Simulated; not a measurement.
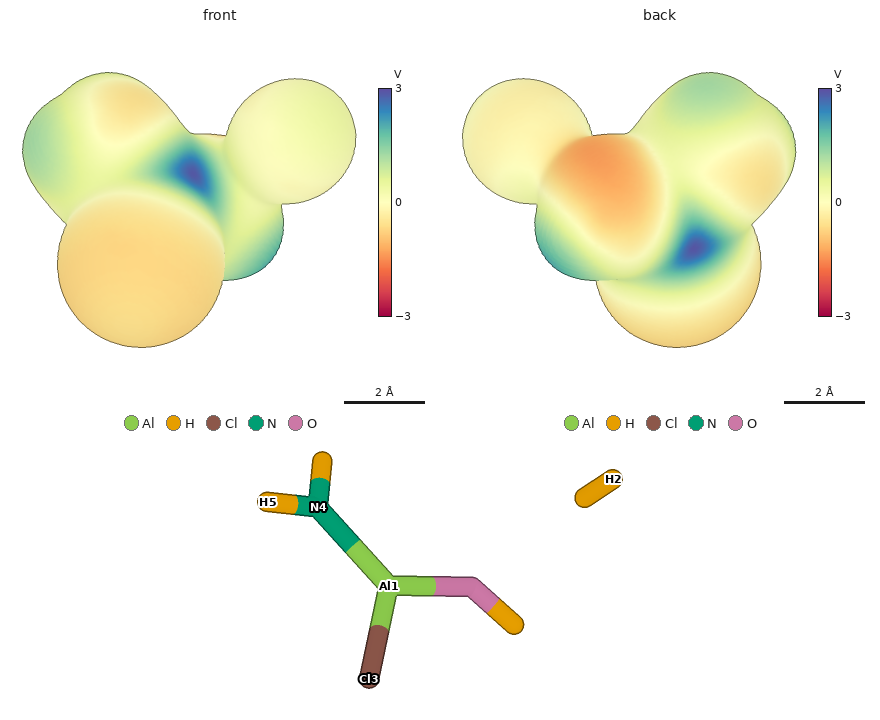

*AlClH$_{3}$NO···H$_{2}$. The electrostatic potential painted on the density surface at 0.001 e/bohr³, seen from the front and from behind; the colour scale runs from red (negative) to blue (positive). The bare structure is drawn below in the same view.*

The calculation used RHF/def2-SVP.

```yaml
atoms:
  - { symbol: Al, position_ang: [-0.0177, 0.6272, -0.6710] }
  - { symbol: H, position_ang: [-0.0824, 0.0060, 3.4884] }
  - { symbol: Cl, position_ang: [1.7318, -0.2968, -1.3933] }
  - { symbol: N, position_ang: [-1.5765, 0.1382, -1.2994] }
  - { symbol: H, position_ang: [-1.7229, -0.5774, -1.9845] }
  - { symbol: H, position_ang: [-2.4518, 0.5351, -1.0163] }
  - { symbol: O, position_ang: [0.0847, 1.8306, 0.4992] }
  - { symbol: H, position_ang: [0.8240, 2.2416, 0.9105] }
  - { symbol: H, position_ang: [-0.1318, 0.4634, 2.8991] }
```

Q: Where is the surface potential most negative and most positive?

A: The most negative region (about −1.3 V, or −30 kcal/mol for a unit charge) lies over O7, the most positive (about +2.7 V, or +62 kcal/mol for a unit charge) over Al1. O7 is a likely acceptor of a hydrogen bond.

Cost: the run behind this (9 atoms in its input) took 42 s (wall time) on one thread of Intel Xeon Platinum 8488C (Sapphire Rapids), with a peak memory of 0.17 GiB. Command: `dft run input.yaml --threads 1 --pin off --max-ram 2048MiB --backend cpu --events-out ev --progress --plain --runs-dir out`. The host was shared, and the program was a development build.
